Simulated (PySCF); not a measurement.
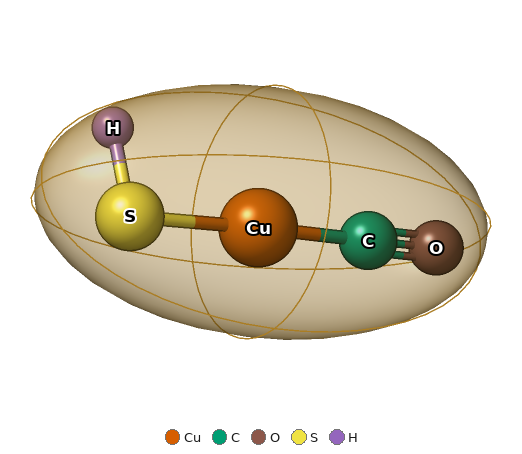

The ellipsoid shows the static dipole polarisability: its half-axes are proportional to the principal values. Charge 0, singlet. The computed structure is the end point of a PBE0-D3(BJ)/def2-SVP optimisation. No frequency run is at hand to confirm it as a minimum. Level of theory: ωB97X-D/def2-SVPD (PySCF 2.14.0).

**Give the principal values, the mean and the anisotropy.**

Principal values 46.0, 48.3, 93.5 bohr³; mean 62.6 bohr³ (9.28 Å³); anisotropy 46.4 bohr³, so the longest axis is 2.03 times the shortest.

Run time: the TDDFT wB97X-D/def2-SVPD run behind this (5 atoms in its input) needed 9.2 s (wall time) on one thread (processor not recorded).
